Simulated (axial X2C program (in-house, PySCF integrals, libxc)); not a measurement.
# HfNa: relativistic diatomic calculation

System: HfNa, single determinant with Ω = 3/2.
Method: HF, two-component X2C with atomic mean-field Coulomb and Gaunt terms, Hf dyall-cv3z, Na dyall-cv3z (cores contracted) (axial X2C program (in-house, PySCF integrals, libxc)).

### The input
```
{"zs": [72, 11], "q": 0, "bas": ["dyall-cv3z", "dyall-cv3z"], "levels": ["PBE0", "HF", "B97-3"], "cc": true, "r0": 3.07, "thr": -1.0, "nmax": 90, "npts": 10, "nst": 2, "ntry": 6}
```

The line is the task of a batch: nuclear charges, charge, bases, the levels to run, a first guess of the distance and further settings. This report covers HF with spin-orbit coupling. The log is that of the reference distance 3.304 Å.

Hardware: 1 thread of INTEL XEON PLATINUM @ 2.10GHz (Emerald Rapids), 24 GiB of memory available, shared host.

The run was one of a batch that the task file lists, launched with:
```bash
python <driver script> task.json out
```

### The program's output
```
two-component X2C + atomic mean field  HF
basis functions 257  fitting functions 1238  grid points 5090
iter        total energy     max residual
   1     -15233.395310266     1.00e+00
   2     -15233.440661719     3.22e-02
   3     -15233.443184744     2.12e-01
   4     -15233.448004469     2.45e-02
   5     -15233.448711116     6.77e-03
   6     -15233.449599908     2.61e-02
   7     -15233.449985275     1.91e-02
   8     -15233.450649637     4.32e-03
   9     -15233.451070080     1.49e-02
  10     -15233.451800692     2.06e-02
  11     -15233.452270643     1.19e-02
  12     -15233.452728291     2.49e-03
  13     -15233.452989677     8.50e-03
  14     -15233.453266625     9.03e-03
  15     -15233.453679229     4.25e-03
  16     -15233.454492309     4.06e-03
  17     -15233.455245941     1.40e-02
  18     -15233.456148978     1.11e-02
  19     -15233.457022739     4.71e-03
  20     -15233.457647979     2.86e-03
  21     -15233.458134040     6.94e-03
  22     -15233.458585134     6.54e-03
  23     -15233.458838285     1.52e-03
  24     -15233.458996225     2.11e-03
  25     -15233.459095631     2.63e-03
  26     -15233.459127816     1.09e-03
  27     -15233.459143071     2.63e-04
  28     -15233.459151762     7.68e-04
  29     -15233.459157289     5.29e-04
  30     -15233.459160103     1.60e-04
  31     -15233.459161508     1.71e-04
  32     -15233.459162314     2.08e-04
  33     -15233.459162824     9.19e-05
  34     -15233.459163095     3.93e-05
  35     -15233.459163207     6.41e-05
  36     -15233.459163242     2.41e-05
  37     -15233.459163251     2.36e-05
  38     -15233.459163256     5.43e-06
  39     -15233.459163257     4.26e-06
  40     -15233.459163258     1.11e-06
converged
one-electron -21164.85380638  Coulomb 6139.21394270  exact exchange -321.94237938  xc functional 0.00000000  nuclear repulsion 126.84877453  atomic mean-field constant -12.72569472
correlated 5  virtual 339  natural virtual 89  E(MP2) -0.047788848  MP2 remainder -0.001299681
iter   CCSD correlation   residual
   1     -0.055934222   1.38e-01
   2     -0.063729229   8.25e-02
   3     -0.066222586   3.82e-02
   4     -0.067095065   1.67e-02
   5     -0.067245108   9.12e-03
   6     -0.067366565   5.09e-03
   7     -0.067425517   2.60e-03
   8     -0.067416013   1.45e-03
   9     -0.067425415   8.53e-04
  10     -0.067428487   5.79e-04
  11     -0.067429611   3.89e-04
  12     -0.067427085   2.76e-04
  13     -0.067428904   1.84e-04
  14     -0.067430861   1.14e-04
  15     -0.067431655   6.43e-05
  16     -0.067430942   3.67e-05
  17     -0.067430345   1.90e-05
  18     -0.067430210   1.06e-05
  19     -0.067430237   6.79e-06
  20     -0.067430313   4.16e-06
  21     -0.067430337   2.46e-06
  22     -0.067430347   1.60e-06
(T) -0.003936688828743372  T1 0.1068  D1 0.1819  max T2 0.078
```

### The points of the curve

```
R (Å)    E (hartree)  dipole (D; origin at the first atom, positive when the second is positive)  highest filled (eV)  lowest empty (eV)
3.106  −15233.455072                                                                        2.45                −4.67               0.08
3.205  −15233.457458                                                                        1.82                −4.66               0.15
3.304  −15233.459163                                                                        1.46                −4.65               0.19
3.420  −15233.460442                                                                        1.14                −4.65               0.21
3.535  −15233.461141                                                                        0.87                −4.66               0.23
```

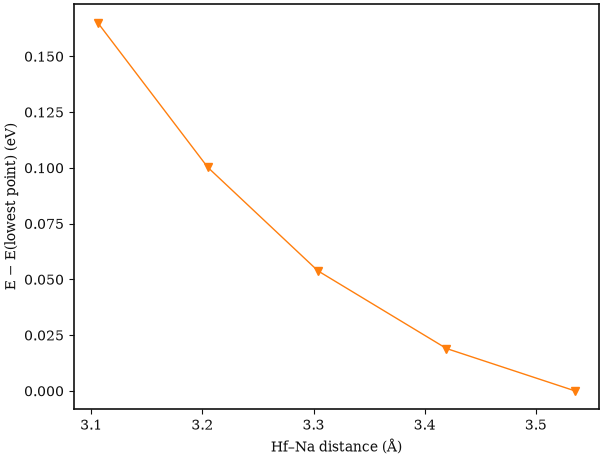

**Figure 1.** Energy at 5 bond lengths, for one set of occupations held fixed; the line joins the points. The lowest point is at 3.54 Å, the end of the range, so no minimum is bracketed. The lowest point lies 0.12 eV below Hf + Na.

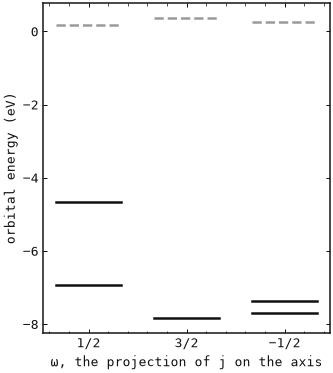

**Figure 2.** Orbital energies near the frontier at 3.30 Å, filled (solid) and empty (dashed). The highest filled spinor (1/2; 48 % Na s, 44 % Hf p) lies at −4.65 eV, the lowest empty one (1/2; 49 % Na p, 37 % Hf p) at 0.19 eV.

### Summary

- outcome: converged
- wall time: 17 s
- peak memory: 0.58 GiB

### Remarks

Hartree–Fock lacks correlation, so it usually binds too weakly. To bear in mind: 5 of the 10 points asked for were kept.
